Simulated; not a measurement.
# GeSi3: Wannier-function calculation

- system: GeSi3 (4 atoms in the cell)
- method: DFT, PBE, plane waves, PAW, no spin polarisation

The structure was built on a prototype by a generator. The geometry comes from this level: r2SCAN. It belongs to a series of runs on one base structure; here: loose tolerance. Figures and captions count atoms from 1; the log counts them from 0 in places.

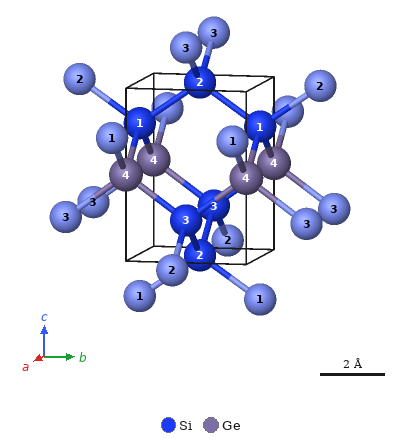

*The structure as given in the input (ball-and-stick view of the cell of the calculation, seen slightly off an axis; neighbours outside the cell are drawn fainter; atoms are numbered from 1 in the order of the input).*

Near neighbours in the crystal (not all of them lie inside the picture): Si has 2 Ge at 2.39 Å and 2 Si at 2.36 Å; Si has 4 Si at 2.36 Å; Ge has 4 Si at 2.39 Å.

### The input
```yaml
crystal:
  lattice:
    - [3.8880966177, 0.0, 0.0]
    - [0.0, 3.8880966177, 0.0]
    - [0.0, 0.0, 5.4836775972]
  atoms:
    - { symbol: Si, position: [0.5, 0.0, 0.754877492] }
    - { symbol: Si, position: [0.5, 0.5, 0.0] }
    - { symbol: Si, position: [0.0, 0.5, 0.245122508] }
    - { symbol: Ge, position: [0.0, 0.0, 0.5] }
kpoints:
  mp_grid: { grid: [6, 6, 4] }
  band_path:
    path:
      - [[0.0, 0.0, 0.0], [2.795612898624e-51, 0.5, -9.906936809587e-68], [0.5, 0.5, 1.49501448595e-33], [0.0, 0.0, 0.0], [-3.150479887507e-50, -5.012272481925e-84, 0.5], [2.294431668752e-50, 0.5, 0.5], [0.5, 0.5, 0.5], [-3.150479887507e-50, -5.012272481925e-84, 0.5]]
      - [[2.795612898624e-51, 0.5, -9.906936809587e-68], [2.294431668752e-50, 0.5, 0.5]]
      - [[0.5, 0.5, 1.49501448595e-33], [0.5, 0.5, 0.5]]
    npoints: 10
hamiltonian:
  xc: pbe
scf:
  occupations: { method: fixed }
  n_extra_bands: 6
output:
  forces: false
  stress: false
  eigenvalues: true
  wannier:
    kmesh: [4, 4, 4]
    projections: [{ species: Ge, l: s, shell: 4 }, { species: Ge, l: p, shell: 4 }]
    minimise: true
    write_hr: true
    conv_tol: 0.001
    max_iter: 1000
  write_density: true
  write_potential: true
  elf: true
  volumetric_format: npy
```

### File wannier.win
```
! dft wannier90 interface
! projections by site (counted from 0) and shell: 3 4S, 3 4P
! states of the run's bands (counted from 1): combinations of 6-13
! their least projectability: 0.5999
num_bands = 4
num_wann  = 4
num_iter  = 2000
conv_tol = 1e-3
conv_window = 5
guiding_centres = true
write_hr = true

begin unit_cell_cart
Ang
             3.8880966177                      0.0                      0.0
                      0.0             3.8880966177                      0.0
                      0.0                      0.0             5.4836775972
end unit_cell_cart

begin atoms_frac
Si                       0.5                      0.0              0.754877492
Si                       0.5                      0.5                      0.0
Si                       0.0                      0.5              0.245122508
Ge                       0.0                      0.0                      0.5
end atoms_frac

mp_grid = 4 4 4
```

Hardware: 4 threads of Arm Neoverse V1, 24 GiB of memory available, shared host.

Command:
```bash
dft run input.yaml --threads 4 --pin off --max-ram 3686MiB --backend cpu --events-out ev --progress --plain --runs-dir out
```

### What the program printed
```
scf.n_extra_bands = 6 over 13 filled bands (N_el = 26.0): the run solves 19 bands
Engine: dft, aarch64-unknown-linux-gnu
Pseudopotentials: kind: paw
Pseudopotential: Si, paw, valence charge 4, recommended cutoff 420 eV (normal), Si.paw
Pseudopotential: Ge, paw, valence charge 14, recommended cutoff 420 eV (normal), Ge.paw
Functional definition: PBE
  parameter kappa = 0.804
  parameter beta = 0.06672455060314922
  exchange = pbe_x(kappa = kappa, mu = beta*pi^2/3)
  correlation = pbe_c(beta = beta)
Crystal: 4 atoms, lattice volume = 82.898 Å³
Basis set: ecut = 420 eV, 1659 PW (Γ)
Bands: 19, of which v1, the nominal top of the filled ones, is band 13 counted from 1 (12 counted from 0)
Symmetry: 8 space group operations
Space group: P-4m2 (ITA 115), of the structure as read, at distance tolerance 4.4e-5 Å
k-points: 30 of 144 (time reversal used)
Non-local potential: Si, projectors of the file, l = 0: 2, l = 1: 2, l = 2: 2
Non-local potential: Ge, projectors of the file, l = 0: 2, l = 1: 2, l = 2: 3, l = 3: 1
PAW form: soft (Blöchl's): semilocal exchange-correlation on the pseudo side does not see the compensation charge
PAW one-centre angular grid: Si, 110 points (default); XC on 64 Gauss nodes
PAW one-centre angular grid: Ge, 590 points (default); XC on 64 Gauss nodes
Initial density: superposition of atomic densities (neutral atoms: chi_scale 0, normalization atom), corrected by the library's trained network
Initial wavefunctions: pseudopotential atomic-orbital guess
Functional: x = pbe(κ = 0.804, μ = 0.2195149727645171), c = pbe(β = 0.06672455060314922)
SCF iter   1: F=—  HF=-6202.327166 eV  |F-HF|=—  |Δ(HF+E_count)|=         —  Δρ=1.07e-3  dr2=7.41e-4  ethr=1.77e-3  ⟨swp⟩=4.0  Hψ=2600  notcnv=0  defer=106
preconditioner: auto → none  [insulator: Δε(μ)=0.383 eV  Ē_g=8.751 eV  n_scr=14 (ndim 8)  ℏωp=16.3 eV  f_vac=0.000  ε∞_Penn≈4.5]
SCF iter   2: F=—  HF=-6202.326975 eV  |F-HF|=—  |Δ(HF+E_count)|=   1.91e-4  Δρ=6.34e-4  dr2=2.04e-4  ethr=2.85e-6  ⟨swp⟩=2.0  Hψ=1263  notcnv=0  defer=117
SCF iter   3: F=—  HF=-6202.327004 eV  |F-HF|=—  |Δ(HF+E_count)|=   2.84e-5  Δρ=2.41e-4  dr2=5.54e-5  ethr=7.86e-7  ⟨swp⟩=2.0  Hψ=958  notcnv=0  defer=117
SCF iter   4: F=—  HF=-6202.327012 eV  |F-HF|=—  |Δ(HF+E_count)|=   8.81e-6  Δρ=6.62e-5  dr2=4.80e-6  ethr=2.13e-7  ⟨swp⟩=2.3  Hψ=731  notcnv=0  defer=78
SCF iter   5: F=—  HF=-6202.327012 eV  |F-HF|=—  |Δ(HF+E_count)|=   1.15e-7  Δρ=2.22e-5  dr2=5.77e-7  ethr=1.85e-8  ⟨swp⟩=2.8  Hψ=899  notcnv=0  defer=76
SCF iter   6: F=-6202.327012 eV  HF=-6202.327012 eV  |F-HF|=4.63e-9  |Δ(HF+E_count)|=   3.96e-8  Δρ=7.59e-6  dr2=2.42e-8  ethr=3.85e-10  ⟨swp⟩=8.6  Hψ=2762  notcnv=0
SCF 1 converged in 6 iterations: F = -6202.327012 eV  dr2 = 2.42e-8
  greatest PAW one-centre occupation: 0.998 electrons in one spin orbital (limit 2), on the Ge atom at site 3 (counted from 0), in its partial waves of l = 2
```

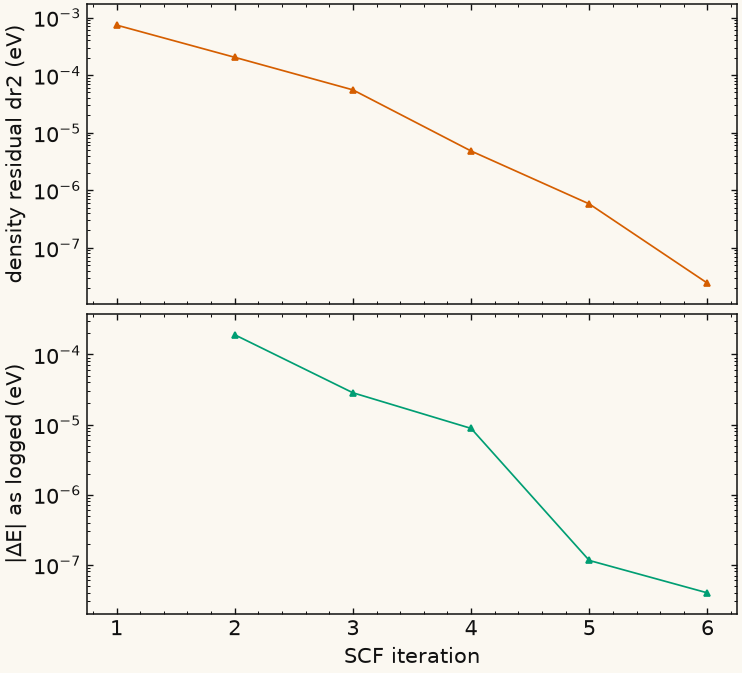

*Convergence of the self-consistent field: density residual dr2 and size of the energy change against the SCF iteration.*

The residual falls at every step.

```
NSCF: frozen V_eff on 93 k-points
NSCF: frozen V_eff on 21 k-points
the Wannier pass solved 21 of the 64 points of its mesh, and has the states at the others by symmetry: states obtained by the crystal's operations at points that were solved too leave a residual of 2.58e-13 eV (read by the count's bands and the next), within 8.33e-6 eV
SCF converged after 6 iterations
Free energy (F): -6202.327012 eV
Harris-Foulkes:  -6202.327012 eV  (|F-HF|=4.63e-9)
Internal energy: -6202.327012 eV  (E = F + TS)
E sigma→0 (E₀):  -6202.327012 eV
Fermi energy:    6.845478 eV
--- Per-component energies (eV) ---
  E_band       = -147.179839
  E_kinetic    = 232.552931
  E_local      = -2973.787667  (includes V_loc(G=0)·N_el)
  E_nonlocal   = 496.931296
  E_hartree    = 1311.752690
  E_xc         = -241.142473
  E_vxc        = -204.884609  (∫ρ·V_xc dr)
  E_paw        = -3558.766689  (= ΣΔE_a)
  E_vpaw       = -321.491170  (= ΣTr[D̂ρ^β])
  E_aug_tail   = 0.000316  (compensation charges beyond the density's cutoff)
  E_ewald      = -1469.867415
  E_smearing   = -0.000000  (= −TS)
  E_closure    = -0.000000  (closes the sum)
  Σ components = -6202.327012   (vs F -6202.327012, Δ=0.00e0)
--- Band table (eV; the first three rows and the last of 30) ---
  k-point 0: bands = ["-17.3602", "-17.3513", "-17.3513", "-17.3313", "-17.3252", "-5.3291", "-1.4281", "-1.0195", "3.9140", "3.9140", "6.8162", "6.8455", "6.8455", "7.4792", "7.6519", "9.3130", "9.3875", "9.3875", "9.4345"]
  k-point 1: bands = ["-17.3602", "-17.3513", "-17.3513", "-17.3312", "-17.3252", "-5.0658", "-2.9520", "0.8296", "4.1632", "4.1632", "5.3192", "6.0207", "6.0207", "7.4126", "8.3398", "8.9365", "10.5396", "10.5396", "10.6104"]
  k-point 2: bands = ["-17.3602", "-17.3513", "-17.3513", "-17.3312", "-17.3252", "-4.4330", "-4.0767", "2.8311", "3.2954", "4.7833", "4.7833", "5.0270", "5.0270", "7.7536", "8.0752", "9.9338", "10.0350", "12.4350", "12.4350"]
  k-point 29: bands = ["-17.3552", "-17.3552", "-17.3435", "-17.3303", "-17.3260", "-1.6927", "-0.9506", "-0.8712", "-0.8712", "2.9644", "2.9703", "2.9703", "3.0435", "11.0607", "11.2221", "11.2221", "11.3738", "11.5335", "11.5987"]
Wannier search: line search 1 of at most 1000: gauge-dependent spread (as the search counts it) 4.1243509 Å², largest recent change 2.7e-1 Å² and fall left 4.4e-3 Å² against conv_tol 1.0e-3 Å², 0 stops escaped
```

### File rho_z.tsv
```
# z_ang	rho[e/angstrom^3]
# format = dft-planar-average/11
# lattice	3.888096618	0.000000000	0.000000000
# lattice	0.000000000	3.888096618	0.000000000
# lattice	0.000000000	0.000000000	5.483677597
# sites	4
# site	14	1.944048309	0.000000000	4.139504792
# site	14	1.944048309	1.944048309	0.000000000
# site	14	0.000000000	1.944048309	1.344172806
# site	32	0.000000000	0.000000000	2.741838799
0.000000	1.796408e-1
0.137092	1.828226e-1
0.274184	1.915114e-1
0.411276	2.026035e-1
0.548368	2.118375e-1
0.685460	2.148079e-1
0.822552	2.099957e-1
0.959644	1.995034e-1
1.096736	1.878048e-1
1.233827	1.790840e-1
1.370919	1.760982e-1
1.508011	1.798427e-1
1.645103	1.896372e-1
1.782195	2.037206e-1
1.919287	2.209383e-1
2.056379	2.466086e-1
2.193471	2.991633e-1
2.330563	4.308942e-1
2.467655	7.132944e-1
2.604747	1.096483e0
2.741839	1.292538e0
2.878931	1.096483e0
3.016023	7.132944e-1
3.153115	4.308942e-1
3.290207	2.991633e-1
3.427298	2.466086e-1
3.564390	2.209383e-1
3.701482	2.037206e-1
3.838574	1.896372e-1
3.975666	1.798427e-1
4.112758	1.760982e-1
4.249850	1.790840e-1
4.386942	1.878048e-1
4.524034	1.995034e-1
4.661126	2.099957e-1
4.798218	2.148079e-1
4.935310	2.118375e-1
5.072402	2.026035e-1
5.209494	1.915114e-1
5.346586	1.828226e-1
```

### File v_z.tsv
```
# z_ang	v_es[eV]	v_tot[eV]
# format = dft-planar-average/11
# xc	pbe
# density_cutoff_ev	1680
# datasets	Si=:simpson_from_first_knot:soft	Ge=:simpson_from_first_knot:soft
# lattice	3.888096618	0.000000000	0.000000000
# lattice	0.000000000	3.888096618	0.000000000
# lattice	0.000000000	0.000000000	5.483677597
# sites	4
# site	14	1.944048309	0.000000000	4.139504792
# site	14	1.944048309	1.944048309	0.000000000
# site	14	0.000000000	1.944048309	1.344172806
# site	32	0.000000000	0.000000000	2.741838799
0.000000	8.484782e-1	-8.707602e0
0.137092	1.043976e0	-8.485027e0
0.274184	1.573192e0	-7.874663e0
0.411276	2.304023e0	-7.010418e0
0.548368	2.974569e0	-6.194828e0
0.685460	3.211682e0	-5.898593e0
0.822552	2.866838e0	-6.312076e0
0.959644	2.155640e0	-7.155848e0
1.096736	1.454525e0	-7.966944e0
1.233827	9.915669e-1	-8.483271e0
1.370919	8.912375e-1	-8.586309e0
1.508011	1.189939e0	-8.239131e0
1.645103	1.818696e0	-7.517750e0
1.782195	2.589959e0	-6.627095e0
1.919287	3.192655e0	-5.957346e0
2.056379	3.452420e0	-5.761300e0
2.193471	3.339785e0	-6.032505e0
2.330563	2.971042e0	-6.579658e0
2.467655	2.560486e0	-7.132441e0
2.604747	2.237904e0	-7.535210e0
2.741839	2.117911e0	-7.679717e0
2.878931	2.237904e0	-7.535210e0
3.016023	2.560486e0	-7.132441e0
3.153115	2.971042e0	-6.579658e0
3.290207	3.339785e0	-6.032505e0
3.427298	3.452420e0	-5.761300e0
3.564390	3.192655e0	-5.957346e0
3.701482	2.589959e0	-6.627095e0
3.838574	1.818696e0	-7.517750e0
3.975666	1.189939e0	-8.239131e0
4.112758	8.912375e-1	-8.586309e0
4.249850	9.915669e-1	-8.483271e0
4.386942	1.454525e0	-7.966944e0
4.524034	2.155640e0	-7.155848e0
4.661126	2.866838e0	-6.312076e0
4.798218	3.211682e0	-5.898593e0
4.935310	2.974569e0	-6.194828e0
5.072402	2.304023e0	-7.010418e0
5.209494	1.573192e0	-7.874663e0
5.346586	1.043976e0	-8.485027e0
```

### File wannier.spreads.toml
```
omega_i_ang2 = 12.003333980018141
omega_d_ang2 = 0.04693327721868684
omega_od_ang2 = 0.9312755541895658
omega_total_ang2 = 12.981542811426394
least_projectability = 0.5999155982920186
b_vectors_match_mmn = true
n_iter = 17
converged = true
rejected_fitted_steps = 1

[[wannier]]
r = [-0.00000008593918195171058, 0.8453289589346953, 2.1175807797168655]
spread = 3.245385591008569

[[wannier]]
r = [-0.8453289161988223, 0.000000046621138657054676, 3.3660969074640574]
spread = 3.245385599618942

[[wannier]]
r = [-0.000000058844979964653516, -0.8453290725226119, 2.117580898893182]
spread = 3.2453857839756317

[[wannier]]
r = [0.8453291115923526, 0.00000007981387626589047, 3.3660966124913054]
spread = 3.245385836823269

[[curvature_check]]
after_line_search = 7
omega_tilde_before_ang2 = 4.11805633310314
krylov_steps = 28
lowest_ritz_value_ang2 = -3.5325116263531244
residual_ang2 = 1.527911884424717e-9
settled = true
first_negative_step = 2
curvature_along_ang2 = -3.8453666540098266
angle_rad = 1.0767072657597596
omega_tilde_after_ang2 = 2.401427151089816
outcome = "escaped"

[[curvature_check]]
after_line_search = 17
omega_tilde_before_ang2 = 0.9782088314082527
krylov_steps = 21
lowest_ritz_value_ang2 = 3.500925701330462
residual_ang2 = 2.181537603639235e-8
settled = true
outcome = "no-negative-curvature"
```

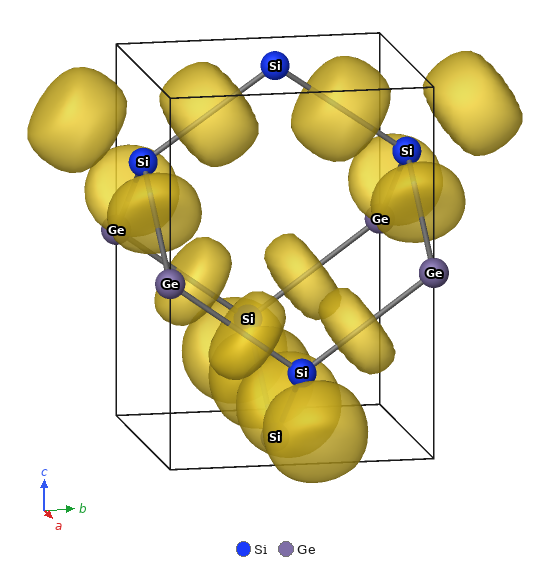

*Isosurface of the electron localisation function at 0.75 (yellow), seen slightly off an axis. Core shells and regions of very low density are left out. Sticks mark near contacts. The outline is the cell set on symmetry axes.*

Profiles from the grid: Si–Si (2.36 Å): the ELF peaks at about 0.95 between the atoms, which marks a covalent bond. The fields are those of the smooth PAW valence density.

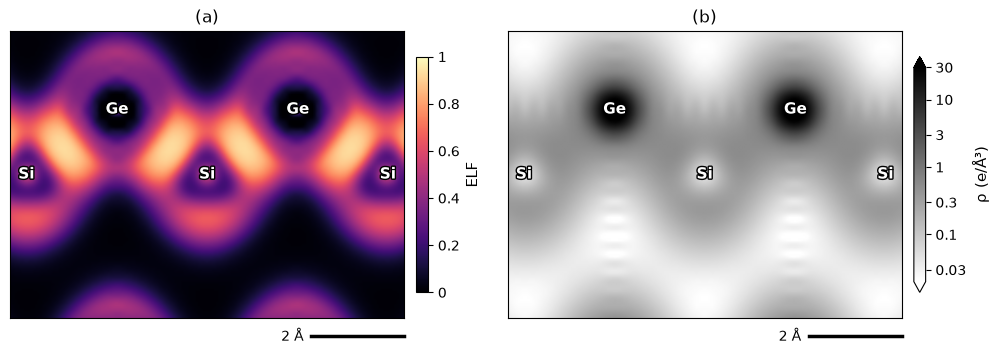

*(a) electron localisation function; (b) valence pseudo-density on the (100) plane of the conventional cell.*

Atoms in the plane: Si and Ge. Si–Ge (2.39 Å): ρ at the midpoint is about 0.55 e/Å³; the ELF peaks at about 0.95 between the atoms, which marks a covalent bond. Away from the nuclei the density in this plane falls to 0.01 e/Å³ at its lowest.

### Results in brief

- outcome: converged
- space group (tolerance 0.01 Å): P-4m2 (115)
- electrons treated: 26
- free energy: −6202.3270 eV
- total spread of the Wannier functions: 12.982 Å²
- Fermi energy: 6.845 eV
- gap on the k-point mesh: 0.38 eV
- wall time: 3.7 s (CPU time 14 s)
- peak memory: 0.36 GiB

Settings chosen away from the usual ones: loose tolerance.
